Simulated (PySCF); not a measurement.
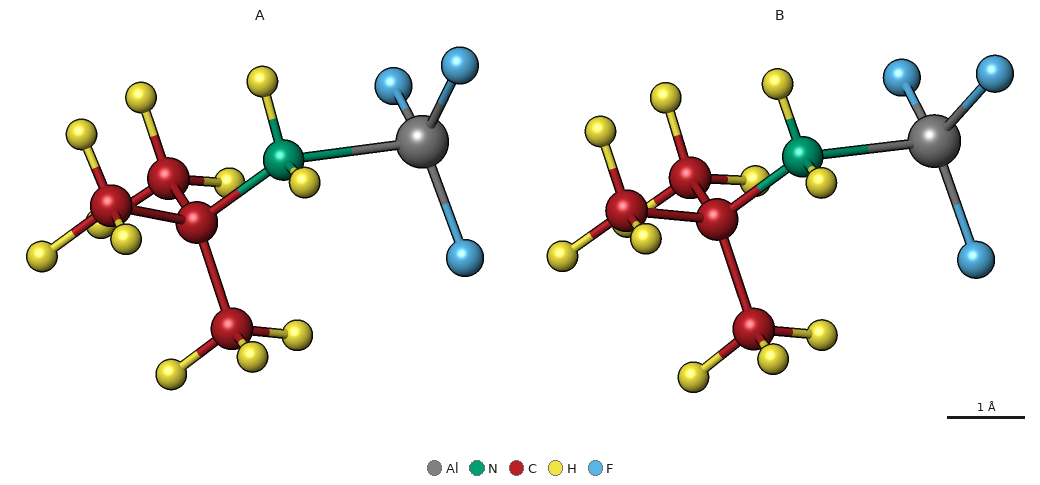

Two geometries of C₄H₁₁AlF₃N, drawn at one scale. One is the start of a relaxation, the other its converged end. Style: ball-and-stick. Shown from a free direction.

All numbers below come from PBE0-D3(BJ)/def2-SVP geometry optimisation, gas phase (PySCF). 

### Which of the two is the end point?

Structure B is the relaxed one. The start comes from GFN2-xTB. Its atoms were then displaced at random by about 0.03 Å. The largest move after the best rigid fit is that of an F atom, 0.23 Å. By element the largest moves are F 0.23 Å, Al 0.15 Å, C 0.14 Å, H 0.11 Å, N 0.08 Å. Some distances before and after: Al–F 1.567 → 1.671 Å, C–H 1.198 → 1.099 Å, C–H 1.018 → 1.102 Å, C–C 1.595 → 1.526 Å. Bond angles that change, for instance: F–Al–F 124.9° → 116.0°, C–C–H 103.4° → 110.4°, Al–N–H 99.0° → 105.7°. The energy falls by 24.9 kcal/mol in 11 geometry steps.

Cost: the PBE0-D3(BJ)/def2-SVP geometry optimisation behind this (20 atoms in its input) took 2 min of wall time on 2 threads of AMD EPYC 7B13, with a peak memory of 0.89 GiB. The host was shared, so the time is rough.
